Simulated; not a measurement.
# AlFH6O2Si: the cost of one run

Method: RKS revPBE-D4/def2-SVP.

### Step 1. The system as given

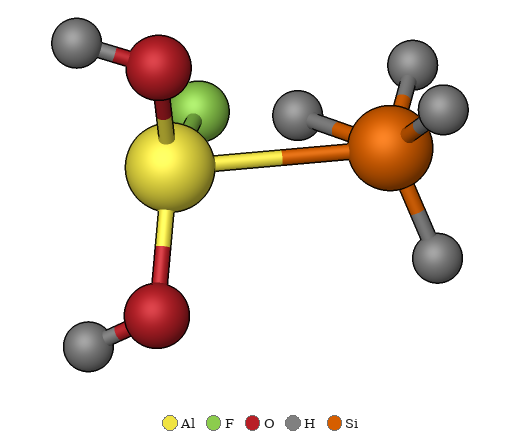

Start, viewed from a chosen angle; aluminium yellow, fluorine green, oxygen red, hydrogen grey, silicon orange.

Coordinates:

```xyz
11

Al    0.0000    0.0000    0.0000
F     0.0000    0.0000    2.0400
O     1.5415    0.0000   -0.8900
H     1.8414   -0.9519   -1.0449
O    -1.5415    0.0000   -0.8900
H    -2.0512   -0.8467   -0.6815
Si    0.1174    2.4836    0.8261
H     0.6937    2.5244    2.1670
H     0.9517    3.2614   -0.0852
H    -1.2275    3.0508    0.8577
H     0.0565    1.1946    1.9546
```

### Step 2. Pulling towards end A

Springs on the bonds that form and break draw the guess towards this end; the thresholds are loose.

The input, input.yaml:

```yaml
crystal:
  periodic: [false, false, false]
  atoms:
    - { symbol: Al, position_ang: [0.0, 0.0, 0.0] }
    - { symbol: F, position_ang: [0.0, 0.0, 2.04] }
    - { symbol: O, position_ang: [1.5415, 0.0, -0.89] }
    - { symbol: H, position_ang: [1.8414, -0.9519, -1.0449] }
    - { symbol: O, position_ang: [-1.5415, 0.0, -0.89] }
    - { symbol: H, position_ang: [-2.0512, -0.8467, -0.6815] }
    - { symbol: Si, position_ang: [0.1174, 2.4836, 0.8261] }
    - { symbol: H, position_ang: [0.6937, 2.5244, 2.167] }
    - { symbol: H, position_ang: [0.9517, 3.2614, -0.0852] }
    - { symbol: H, position_ang: [-1.2275, 3.0508, 0.8577] }
    - { symbol: H, position_ang: [0.0565, 1.1946, 1.9546] }
basis:
  gaussian: { orbitals: def2-SVP }
hamiltonian:
  xc: revpbe
  dispersion: d4
relax:
  f_tol: 0.15
  max_steps: 25
  restrain:
    - { distance: [0, 6], at: 3.52, k: 30.0 }
    - { distance: [10, 1], at: 2.12, k: 30.0 }
    - { distance: [0, 1], at: 1.69, k: 30.0 }
    - { distance: [10, 6], at: 1.46, k: 30.0 }
```

Command:

```
$ dft run input.yaml --threads 4 --pin off --max-ram 5120MiB --backend cpu --events-out ev --progress --plain --runs-dir out
```

**Question.** How long does this run take on 4 threads of AMD EPYC 9R45 (Zen 5), shared host, and how much memory does it need?

About 8.1 s, with a peak of 0.18 GiB.
